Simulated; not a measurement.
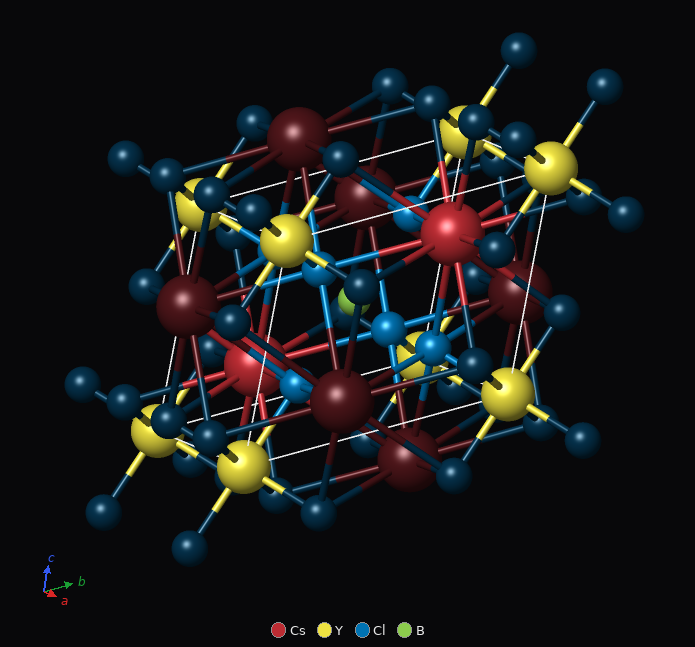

Shown here is a ball-and-stick view of the crystal, taken slightly off an axis. The wireframe shows the simulation cell. The bonded neighbours beyond the faces are included, in fainter colours.

```xyz
10
Lattice="0.0000 5.3168 5.3168 5.3168 0.0000 5.3168 5.3168 5.3168 0.0000" Properties=species:S:1:pos:R:3 pbc="T T T"
Cs    2.6584    2.6584    2.6584
Cs    7.9752    7.9752    7.9752
Y     0.0000    0.0000    0.0000
Cl    2.5935    5.3168    5.3168
Cl    5.3168    2.5935    5.3168
Cl    8.0400    5.3168    5.3168
Cl    5.3168    8.0400    5.3168
Cl    5.3168    5.3168    2.5935
Cl    5.3168    5.3168    8.0400
B     5.3168    5.3168    5.3168
```

Computational set-up: DFT, PAW plane waves, PBEsol, spin-orbit, a basis cut at 420 eV, a 4×4×4 mesh of k-points, cold smearing of 0.25 eV, no moments seeded, so the run stays non-magnetic, spinor wavefunctions.

Q: Predict the Bader charges.

A: Cs +0.87 e; Y +2.04 e; B +0.49 e; Cl -0.71 e.

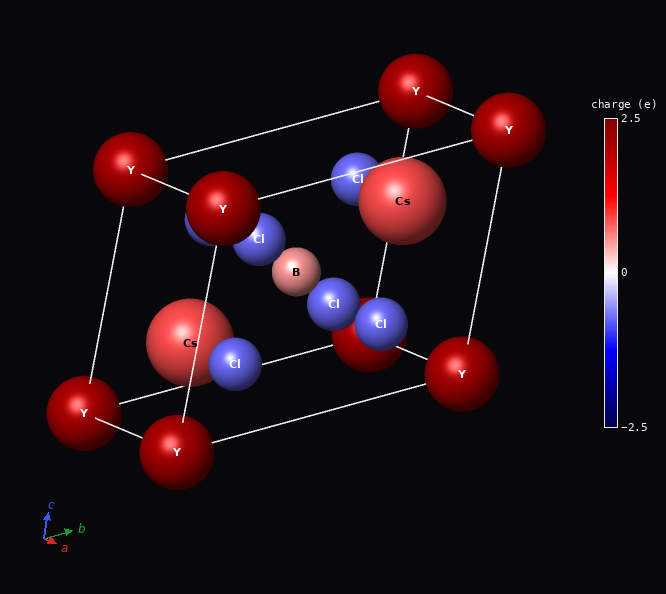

The atoms coloured by those charges.

The structure is a generated cell, made by putting these elements into a known structure type (the compound may or may not exist in this form); no relaxation was done. It was run through an electronic-structure code as a DFT input.

Run time: the run behind this (10 atoms in its input) needed 1.7 min on 4 threads (processor not recorded). The program was a development build.
